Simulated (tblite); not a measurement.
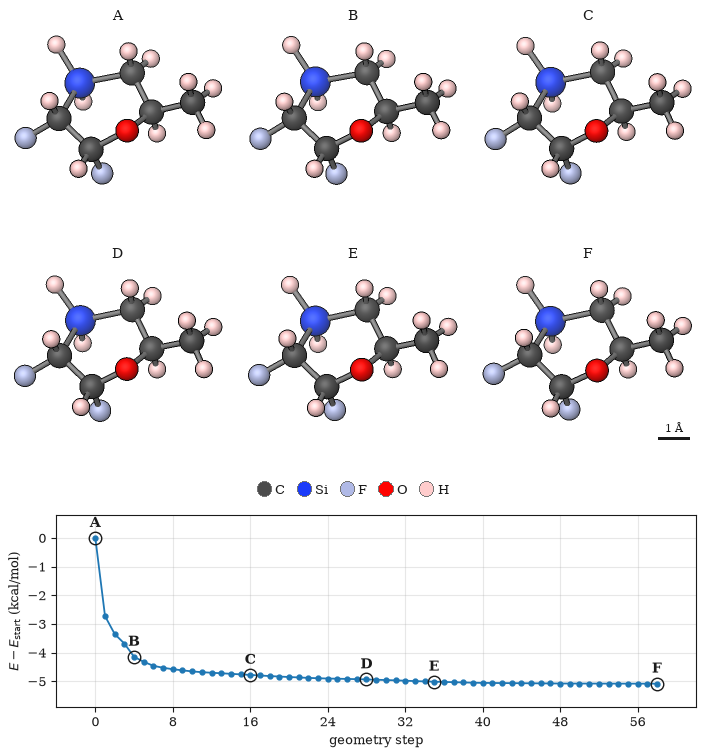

Frames of a relaxation of C5H10F2OSi, marked on the history of the run. Style: ball-and-stick. Shown at a tilt.

Level of theory: GFN2-xTB geometry optimisation, gas phase in tblite 0.8.0. 

Describe the path.

Answer. An F atom moves most after the best rigid fit: 0.24 Å. By element the largest moves are F 0.24 Å, H 0.18 Å, O 0.11 Å, C 0.07 Å, Si 0.07 Å. Near-neighbour distances that change, for instance: C–O 1.439 → 1.372 Å, C–Si 1.876 → 1.919 Å, C–F 1.351 → 1.386 Å, H–Si 1.491 → 1.462 Å. Among the angles between lasting bonds that change: C–O–C 112.8° → 116.9°, C–Si–H 113.2° → 109.4°, Si–C–F 109.8° → 113.5°. After 58 geometry steps the energy has fallen by 5.08 kcal/mol. Cost: 0.46 s on 1 thread of Arm Neoverse V1, on a shared host. From step 0 to 4: the Si atom moves most (0.07 Å), energy −4.14 kcal/mol. From step 4 to 16: an H atom moves most (0.06 Å), energy −0.63 kcal/mol. From step 16 to 28: F and H atoms move most (0.06 Å), energy −0.16 kcal/mol. From step 28 to 35: an F atom moves most (0.08 Å), energy −0.08 kcal/mol. From step 35 to 58: an F atom moves most (0.06 Å), energy −0.07 kcal/mol.

| step | E − E(0), kcal/mol |
| --- | --- |
| 0 | 0.00 |
| 1 | -2.72 |
| 2 | -3.35 |
| 3 | -3.68 |
| 4 | -4.14 |
| 5 | -4.32 |
| 6 | -4.45 |
| 7 | -4.52 |
| 8 | -4.57 |
| 9 | -4.61 |
| 10 | -4.65 |
| 13 | -4.71 |
| 15 | -4.75 |
| 18 | -4.81 |
| 20 | -4.85 |
| 23 | -4.89 |
| 25 | -4.91 |
| 28 | -4.93 |
| 30 | -4.95 |
| 33 | -4.99 |
| 35 | -5.01 |
| 38 | -5.04 |
| 40 | -5.05 |
| 43 | -5.06 |
| 45 | -5.06 |
| 48 | -5.07 |
| 50 | -5.07 |
| 53 | -5.08 |
| 55 | -5.08 |
| 58 | -5.08 |
